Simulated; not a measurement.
## Run report: WSe2, single-point calculation

- system: WSe2 (slab, 3 atoms in the cell)
- method: DFT, r2SCAN, plane waves, PAW

The run did not end well. The geometry comes from this level: r2SCAN. It belongs to a series of runs on one base structure; here: drawn settings.

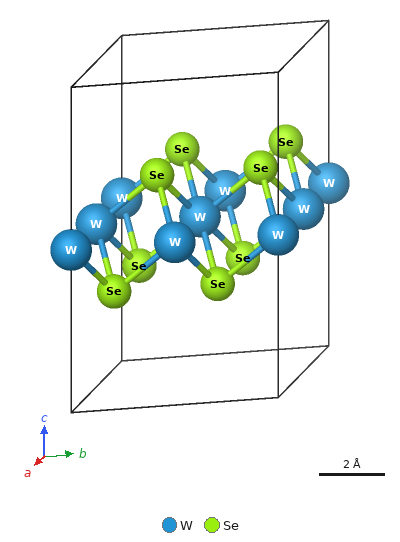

Fig. 1: The input geometry (ball-and-stick view of the 2 × 2 repeat of the cell, with the vacuum cut short, seen slightly off an axis).

## Input file
```yaml
crystal:
  lattice:
    - [3.3278431236, 0.0, 0.0]
    - [-1.6639215618, 2.8819966849, 0.0]
    - [0.0, 0.0, 30.7219297216]
  atoms:
    - { symbol: W, position: [0.0, 0.0, 0.2929503479] }
    - { symbol: Se, position: [0.3333333333, 0.6666666667, 0.3473974627] }
    - { symbol: Se, position: [0.6666666667, 0.3333333333, 0.2385032331] }
  periodic: [true, true, false]
kpoints:
  mp_grid: { grid: [12, 12, 1] }
hamiltonian:
  xc: r2scan
scf:
  occupations: { method: fermi_dirac, width: 0.02 }
output:
  optics:
    e_range: [2, 15]
    de: 0.05
    sigma: 0.03
    scissors: 0
    scheme: gaussian
    drude_damping: 0.05
    bands: auto
  write_density: true
  write_potential: true
  elf: true
  volumetric_format: npy
```

Launched with:
```bash
dft run input.yaml --threads 4 --pin off --max-ram 5529MiB --backend cpu --events-out ev --progress --plain --runs-dir out
```

## The program's output
```
Engine: dft, x86_64-unknown-linux-gnu
Pseudopotentials: kind: paw
Pseudopotential: W, paw, valence charge 14, recommended cutoff 500 eV (meta_gga), W.paw
Pseudopotential: Se, paw, valence charge 16, recommended cutoff 500 eV (meta_gga), Se.paw
Functional definition: r2SCAN
  parameter k0 = 0.174
  parameter k1 = 0.065
  parameter a1 = 4.9479
  exchange = r2scan_x(k0 = k0, k1 = k1, a1 = a1)
  correlation = r2scan_c
Crystal: 3 atoms, lattice volume = 294.649 Å³
Basis set: ecut = 500 eV, 7373 PW (Γ), exchange–correlation on 100×100×900 points (64 copies of the dense FFT grid, shifted against one another)
Bands: 28, of which v1, the nominal top of the filled ones, is band 23 counted from 1 (22 counted from 0)
Symmetry: 12 space group operations
Space group: P-3m1 (ITA 164), of the structure as read, at distance tolerance 6.7e-5 Å
k-points: 19 of 144
Non-local potential: W, projectors of the file, l = 0: 3, l = 1: 2, l = 2: 2, l = 3: 1
Non-local potential: Se, projectors of the file, l = 0: 2, l = 1: 2, l = 2: 3, l = 3: 1
PAW form: soft (Blöchl's): semilocal exchange-correlation on the pseudo side does not see the compensation charge
PAW frozen core: W, regenerated for the run's functional (the file was generated under x = pbe(κ = 0.804, μ = 0.2195149727645171), c = pbe(β = 0.06672455060314922))
PAW frozen core: Se, regenerated for the run's functional (the file was generated under x = pbe(κ = 0.804, μ = 0.2195149727645171), c = pbe(β = 0.06672455060314922))
PAW one-centre angular grid: W, 590 points (default); XC on 160 Gauss nodes
PAW one-centre angular grid: Se, 590 points (default); XC on 160 Gauss nodes
Initial density: superposition of atomic densities (neutral atoms: chi_scale 0, normalization atom), corrected by the library's trained network
Initial wavefunctions: pseudopotential atomic-orbital guess
Functional: x = r2scan, c = r2scan; τ floored in thin density (d = 2e-4 eV/Å³)
SCF iter   1: F=—  HF=-21354.434158 eV  |F-HF|=—  |Δ(HF+E_count)|=         —  Δρ=2.52e-3  dr2=3.16e-2  dr2_τ=3.97e-2  ethr=1.77e-3  ⟨swp⟩=13.8  Hψ=3505  notcnv=0
preconditioner: auto → LDOS  [insulator: Δε(μ)=0.074 eV  Ē_g=9.143 eV  σ=0.020 eV  W_gap=0.71  n_scr=18 (ndim 8)  ℏωp=9.2 eV  f_vac=0.769  D(μ)=1.46/eV (n_scr^D=8)  ε∞_Penn≈2.0  β→1.0]
SCF iter   2: F=—  HF=-21354.474833 eV  |F-HF|=—  |Δ(HF+E_count)|=   4.07e-2  Δρ=9.63e-4  dr2=5.93e-3  dr2_τ=7.48e-4  ethr=6.87e-5  ⟨swp⟩=4.7  Hψ=1636  notcnv=0  defer=8
SCF iter   3: F=—  HF=-21354.473898 eV  |F-HF|=—  |Δ(HF+E_count)|=   9.35e-4  Δρ=4.12e-4  dr2=1.67e-3  dr2_τ=2.63e-5  ethr=1.29e-5  ⟨swp⟩=3.1  Hψ=1288  notcnv=0  defer=8
SCF iter   4: F=—  HF=-21354.473874 eV  |F-HF|=—  |Δ(HF+E_count)|=   2.36e-5  Δρ=1.29e-4  dr2=4.73e-5  dr2_τ=8.27e-6  ethr=3.63e-6  ⟨swp⟩=3.2  Hψ=1001  notcnv=0  defer=8
SCF iter   5: F=—  HF=-21354.473885 eV  |F-HF|=—  |Δ(HF+E_count)|=   1.10e-5  Δρ=3.33e-5  dr2=2.69e-6  dr2_τ=2.37e-7  ethr=1.03e-7  ⟨swp⟩=3.9  Hψ=1306  notcnv=0  defer=8
SCF iter   6: F=—  HF=-21354.473881 eV  |F-HF|=—  |Δ(HF+E_count)|=   4.00e-6  Δρ=1.25e-5  dr2=1.08e-6  dr2_τ=1.50e-8  ethr=5.85e-9  ⟨swp⟩=3.7  Hψ=1221  notcnv=0  defer=8
SCF iter   7: F=—  HF=-21354.473882 eV  |F-HF|=—  |Δ(HF+E_count)|=   4.85e-7  Δρ=4.60e-6  dr2=1.01e-7  dr2_τ=5.07e-9  ethr=2.34e-9  ⟨swp⟩=3.8  Hψ=1201  notcnv=0  defer=8
SCF iter   8: F=—  HF=-21354.473882 eV  |F-HF|=—  |Δ(HF+E_count)|=   7.70e-8  Δρ=1.06e-6  dr2=3.07e-9  dr2_τ=1.36e-9  ethr=2.19e-10  ⟨swp⟩=3.2  Hψ=897  notcnv=0  defer=8
SCF iter   9: F=—  HF=-21354.473882 eV  |F-HF|=—  |Δ(HF+E_count)|=   3.02e-9  Δρ=2.37e-7  dr2=1.17e-10  dr2_τ=4.34e-12  ethr=6.68e-12  ⟨swp⟩=3.4  Hψ=1165  notcnv=0  defer=8
SCF iter  10: F=-21354.473882 eV  HF=-21354.473882 eV  |F-HF|=1.27e-10  |Δ(HF+E_count)|=  4.95e-10  Δρ=4.22e-8  dr2=3.37e-12  dr2_τ=2.96e-13  ethr=1.00e-12  ⟨swp⟩=9.2  Hψ=2879  notcnv=0
SCF 1 converged in 10 iterations: F = -21354.473882 eV  dr2 = 3.37e-12
  greatest PAW one-centre occupation: 1.000 electrons in one spin orbital (limit 2), on the Se atom at site 2 (counted from 0), in its partial waves of l = 2
```

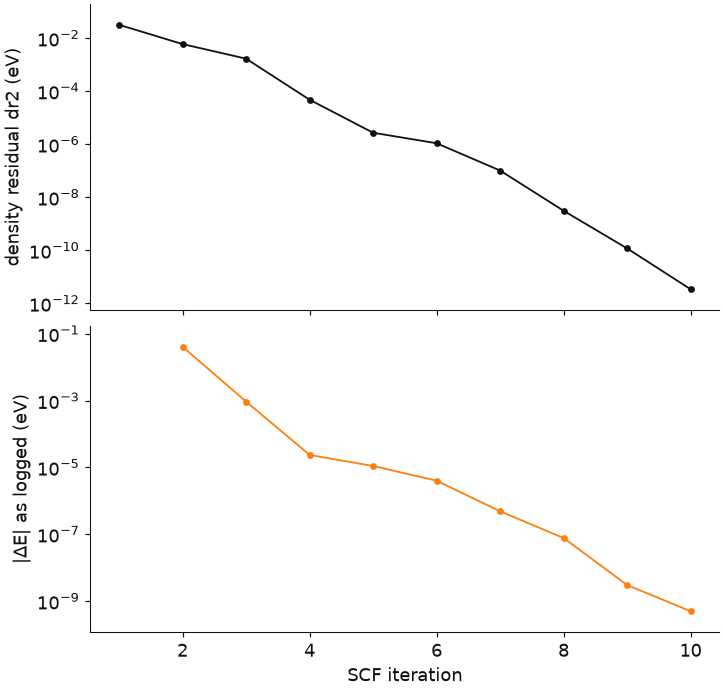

Fig. 2: Convergence of the self-consistent field: density residual dr2 and size of the energy change against the SCF iteration. The residual falls at every step. The field converged; the run failed or was cut off later.

```
NSCF: frozen V_eff on 19 k-points
Optics k sum: 0 of 19 k-points
Optics k sum: 1 of 19 k-points
Optics k sum: 2 of 19 k-points
Optics k sum: 3 of 19 k-points
Optics k sum: 4 of 19 k-points
Optics k sum: 5 of 19 k-points
Optics k sum: 6 of 19 k-points
Optics k sum: 7 of 19 k-points
Optics k sum: 8 of 19 k-points
Optics k sum: 9 of 19 k-points
Optics k sum: 10 of 19 k-points
Optics k sum: 11 of 19 k-points
Optics k sum: 12 of 19 k-points
Optics k sum: 13 of 19 k-points
Optics k sum: 14 of 19 k-points
Optics k sum: 15 of 19 k-points
Optics k sum: 16 of 19 k-points
Optics k sum: 17 of 19 k-points
Optics k sum: 18 of 19 k-points
Optics k sum: 19 of 19 k-points
Optics k sum: 0 of 19 k-points
Optics k sum: 1 of 19 k-points
Optics k sum: 2 of 19 k-points
Optics k sum: 3 of 19 k-points
Optics k sum: 4 of 19 k-points
Optics k sum: 5 of 19 k-points
Optics k sum: 6 of 19 k-points
Optics k sum: 7 of 19 k-points
Optics k sum: 8 of 19 k-points
Optics k sum: 9 of 19 k-points
Optics k sum: 10 of 19 k-points
Optics k sum: 11 of 19 k-points
Optics k sum: 12 of 19 k-points
Optics k sum: 13 of 19 k-points
Optics k sum: 14 of 19 k-points
Optics k sum: 15 of 19 k-points
Optics k sum: 16 of 19 k-points
Optics k sum: 17 of 19 k-points
Optics k sum: 18 of 19 k-points
Optics k sum: 19 of 19 k-points
Optics k sum: 0 of 19 k-points
Optics k sum: 1 of 19 k-points
Optics k sum: 2 of 19 k-points
Optics k sum: 3 of 19 k-points
Optics k sum: 4 of 19 k-points
Optics k sum: 5 of 19 k-points
Optics k sum: 6 of 19 k-points
Optics k sum: 7 of 19 k-points
Optics k sum: 8 of 19 k-points
Optics k sum: 9 of 19 k-points
Optics k sum: 10 of 19 k-points
Optics k sum: 11 of 19 k-points
Optics k sum: 12 of 19 k-points
Optics k sum: 13 of 19 k-points
Optics k sum: 14 of 19 k-points
Optics k sum: 15 of 19 k-points
Optics k sum: 16 of 19 k-points
Optics k sum: 17 of 19 k-points
Optics k sum: 18 of 19 k-points
Optics k sum: 19 of 19 k-points
Optics k sum: 0 of 19 k-points
Optics k sum: 1 of 19 k-points
Optics k sum: 2 of 19 k-points
Optics k sum: 3 of 19 k-points
Optics k sum: 4 of 19 k-points
Optics k sum: 5 of 19 k-points
Optics k sum: 6 of 19 k-points
Optics k sum: 7 of 19 k-points
Optics k sum: 8 of 19 k-points
Optics k sum: 9 of 19 k-points
Optics k sum: 10 of 19 k-points
Optics k sum: 11 of 19 k-points
Optics k sum: 12 of 19 k-points
Optics k sum: 13 of 19 k-points
Optics k sum: 14 of 19 k-points
Optics k sum: 15 of 19 k-points
Optics k sum: 16 of 19 k-points
Optics k sum: 17 of 19 k-points
Optics k sum: 18 of 19 k-points
Optics k sum: 19 of 19 k-points
WARN: the run was ended behind the SCF: a stop after 1 completed Lanczos steps of the optical spectra's completion. The result of record stands; what else was asked for is given out only as far as it was finished by then, or is formed of that. The run will not end as completed
SCF converged after 10 iterations
Free energy (F): -21354.473882 eV
Harris-Foulkes:  -21354.473882 eV  (|F-HF|=1.27e-10)
Internal energy: -21354.472491 eV  (E = F + TS)
E sigma→0 (E₀):  -21354.473186 eV
Entropy (-TS):   -0.001391 eV (-0.464 meV/atom)
Fermi energy:    -4.428434 eV
--- Per-component energies (eV) ---
  E_band       = -1700.885720
  E_kinetic    = 689.054534
  E_local      = -124710.952494  (includes V_loc(G=0)·N_el)
  E_nonlocal   = -1187.615652
  E_hartree    = 61838.550853
  E_xc         = -445.406787
  E_vxc        = -471.430011  (∫ρ·V_xc dr)
  E_paw        = -12444.148519  (= ΣΔE_a)
  E_vpaw       = 278.881816  (= ΣTr[D̂ρ^β])
  E_aug_tail   = -0.000479  (compensation charges beyond the density's cutoff)
  E_vtau       = 24.074751  (kinetic-family band-sum trace: ∫τ·v_τ [+ j·A + Jᵃ·Aᵃ] dr)
  E_ewald      = 54910.163544
  E_core_change = -4.117489  (= ΣΔE_core)
  E_smearing   = -0.001391  (= −TS)
  E_closure    = -0.000000  (closes the sum)
  Σ components = -21354.473882   (vs F -21354.473882, Δ=0.00e0)
--- Band table (eV; the first three rows and the last of 19) ---
  k-point 0: bands = ["-81.2890", "-53.7528", "-53.7528", "-53.7522", "-53.7522", "-53.7196", "-53.7196", "-53.7195", "-53.7195", "-53.7035", "-53.7031", "-44.8639", "-44.8639", "-44.8165", "-20.6147", "-19.3869", "-11.6626", "-8.2871", "-8.2871", "-7.8249", "-5.5668", "-5.3027", "-5.3027", "-4.5596", "-4.5596", "-0.8877", "-0.8877", "-0.3255"]
  k-point 1: bands = ["-81.2884", "-53.7528", "-53.7525", "-53.7522", "-53.7519", "-53.7198", "-53.7198", "-53.7195", "-53.7194", "-53.7034", "-53.7030", "-44.8789", "-44.8674", "-44.8133", "-20.5044", "-19.3430", "-11.5208", "-8.8191", "-8.2307", "-7.4171", "-6.1206", "-5.7319", "-5.5161", "-4.3632", "-4.1638", "-1.3658", "-0.9623", "-0.1197"]
  k-point 2: bands = ["-81.2866", "-53.7526", "-53.7524", "-53.7517", "-53.7511", "-53.7203", "-53.7200", "-53.7196", "-53.7194", "-53.7030", "-53.7026", "-44.9197", "-44.8769", "-44.8046", "-20.1879", "-19.2179", "-11.1211", "-9.4764", "-8.1230", "-7.6525", "-7.0095", "-6.2571", "-5.6737", "-4.1436", "-3.7288", "-1.9541", "-1.0520", "0.3285"]
  k-point 18: bands = ["-81.2780", "-53.7512", "-53.7497", "-53.7496", "-53.7496", "-53.7212", "-53.7212", "-53.7212", "-53.7199", "-53.7010", "-53.7010", "-45.0171", "-45.0171", "-44.7629", "-18.3155", "-18.3155", "-10.7377", "-10.3867", "-10.3867", "-8.7362", "-8.7085", "-8.7085", "-3.9249", "-3.9249", "-3.7008", "-1.0485", "-1.0485", "0.9065"]
  the weakly bound empty levels are not read free of the cell's end (no_gap_told)
Error: SIGTERM received: cancelled by the caller after 1 completed Lanczos steps of the optical spectra's completion, in an analysis behind the self-consistent cycle: that cycle's result was reported, and what else the deck asks for behind it is given out only as far as it was finished by then, or is formed of that: a resume of the run directory makes the rest
```

## What the run reported

- outcome: stopped at the time limit
- electrons treated: 46
- free energy: −21354.4739 eV
- Fermi energy: −4.428 eV
- hardware: 4 threads of Intel Xeon (Granite Rapids), 12 GiB of memory available, shared host
- wall time: 1.9 min (CPU time 7.1 min)
- peak memory: 2.3 GiB

Settings chosen away from the usual ones: drawn settings. The run was cut off by its time limit, so the output is incomplete. Warnings of the run: an analysis step after the SCF failed.
